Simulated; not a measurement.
# Structure: 1T-PbF₂ monolayer

1T-PbF₂ monolayer; a = 3.966 Å in the plane. Cell and atoms were relaxed with PBE with D3(BJ) dispersion.

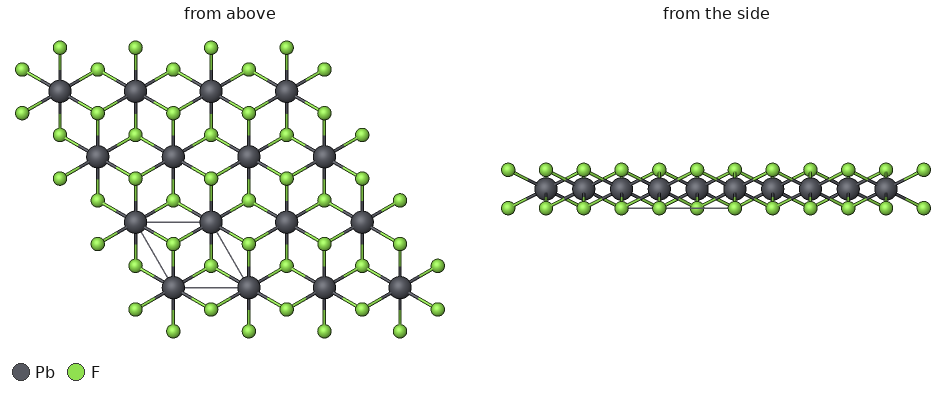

From bottom to top the planes hold F, Pb, F, and the layer measures 2.01 Å from the lowest to the highest nuclei. Each Pb has six F neighbours, 2.50 Å away.

Run time: 71 s on 2 threads of Arm Neoverse V2, shared host (cell relaxation, PBE-D3(BJ), PbF2, 3 atoms, k-mesh 12×12×1, cutoff 420 eV).
